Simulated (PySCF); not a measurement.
# singlet CCl2F+: levels of theory compared

Wanted: a comparison of 3 runs (PBE/STO-3G, r2SCAN/STO-3G, RPA@PBE/STO-3G) of singlet CCl2F+. The job is set up through a Python script.

Program for the calculation: PySCF 2.14.0.

**1. The system as given**

CCl2F+: 4 atoms, total charge +1, spin state singlet. As SMILES of the parent species, `F[C](Cl)Cl`. Geometry: relaxed at PBE0-D4/def2-TZVP. That shape belongs to the parent species and isn't relaxed for this state.

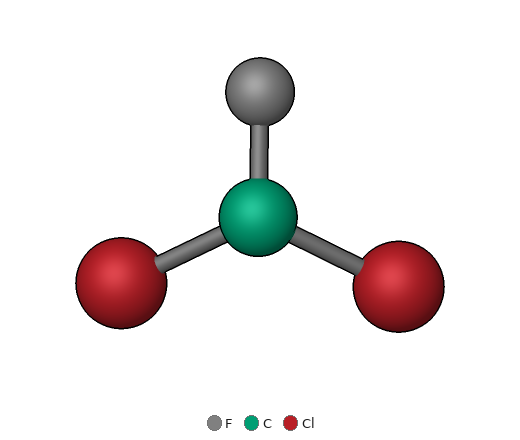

Viewed from a chosen angle; fluorine grey, carbon teal, chlorine red.

**2. A single-point energy at PBE/STO-3G (run 1)**

Input file calc.py:

```python
from pyscf import gto, dft

mol = gto.M(
    atom=[
    ('F', (1.205900, -0.078500, 0.647400)),
    ('C', (-0.037200, 0.107600, 0.242900)),
    ('Cl', (-0.933800, -1.339900, 0.108000)),
    ('Cl', (-0.179400, 1.250500, -1.018500)),
],
    max_memory=1860,
    spin=0,
    verbose=3,
    charge=1,
    basis='sto-3g',
)

mf = dft.RKS(mol, xc='pbe')
mf.conv_tol = 1e-10
mf.grids.level = 5
mf.kernel()
if not mf.converged:
    mf = mf.newton().run(mf.mo_coeff, mf.mo_occ)

etot = mf.e_tot
print(f'total energy: {etot:.8f} hartree')
```

Run with:

```sh
$ OMP_NUM_THREADS=1 python calc.py
```

Output:

```text
converged SCF energy = -1045.52341750893
total energy: -1045.52341751 hartree
```

Run time: 5.4 s. Hardware: 1 thread of Intel Xeon Platinum 8375C at 2.90GHz (Ice Lake), shared host; peak memory 0.23 GiB.

**3. The energy at r2SCAN/STO-3G (run 2)**

Input file calc.py:

```python
from pyscf import gto, dft

system = gto.M(
    atom='''
F      2.278821    -0.148344     1.223409
C     -0.070298     0.203335     0.459014
Cl    -1.764626    -2.532044     0.204090
Cl    -0.339017     2.363103    -1.924686
''',
    charge=1,
    unit='bohr',
    max_memory=1860,
    basis='sto-3g',
    verbose=3,
)

mf = dft.RKS(system)
mf.xc = 'r2scan'
mf.grids.level = 5
mf.conv_tol = 1e-10
mf.kernel()
if not mf.converged:
    mf = mf.newton().run(mf.mo_coeff, mf.mo_occ)

e_tot = mf.e_tot
print('Final energy', e_tot)
```

Run with:

```sh
$ OMP_NUM_THREADS=1 python calc.py
```

Output:

```text
converged SCF energy = -1046.0024370943
Final energy -1046.0024370943022
```

Wall time 7.2 s (1 thread of Intel Xeon Platinum 8375C at 2.90GHz (Ice Lake), shared host); peak memory 0.24 GiB.

**4. The energy at RPA@PBE/STO-3G (run 3)**

Input file calc.py:

```python
from pyscf import gto, dft
from pyscf.gw.rpa import RPA

mol = gto.M(
    atom='''
F      2.278821    -0.148344     1.223409
C     -0.070298     0.203335     0.459014
Cl    -1.764626    -2.532044     0.204090
Cl    -0.339017     2.363103    -1.924686
''',
    charge=1,
    max_memory=1860,
    verbose=3,
    basis='sto-3g',
    spin=0,
    unit='bohr',
)

mf = dft.RKS(mol, xc='pbe')
mf.conv_tol = 1e-10
mf.grids.level = 5
mf.kernel()
if not mf.converged:
    mf = mf.newton().run(mf.mo_coeff, mf.mo_occ)

rpa = RPA(mf, frozen=12)
rpa.kernel()
e_exx = mf.to_hf().energy_tot(mf.make_rdm1())
etot = e_exx + rpa.e_corr
print('E = %.10f Eh' % etot)
```

Run with:

```sh
$ OMP_NUM_THREADS=1 python calc.py
```

Output:

```text
converged SCF energy = -1045.52341752131
E(RPA) = -1044.10014467692  E_corr = -0.271449659892983  E_hf = -1043.82869501703
E = -1044.4609117638 Eh
```

Wall time 6 s (1 thread of Intel Xeon Platinum 8375C at 2.90GHz (Ice Lake), shared host); peak memory 0.23 GiB.

**5. The series**

```
run           level  frozen core orbitals   energy (Eh)  HOMO energy (eV)  LUMO energy (eV)  HOMO–LUMO gap (eV)  wall time
  1      PBE/STO-3G                     –  -1045.523418            -14.35            -11.55                2.80      5.4 s
  2   r2SCAN/STO-3G                     –  -1046.002437            -14.78            -11.65                3.13      7.2 s
  3  RPA@PBE/STO-3G                    12  -1044.460912            -14.35            -11.55                2.80        6 s
```

**6. Outcome**

| quantity | value |
| --- | --- |
| run 3: total energy | -1044.46091 Eh |
| run 3: HOMO energy (PBE Kohn–Sham orbitals) | -14.35 eV |
| run 3: LUMO energy (PBE Kohn–Sham orbitals) | -11.55 eV |
| run 3: HOMO–LUMO gap (PBE Kohn–Sham orbitals) | 2.80 eV |
| run 3: RPA correlation energy (valence) | -271.4 mEh |

**Reading.** Totals of different functionals can't be ranked against each other. All runs together took 19 s, the longest 7.2 s.
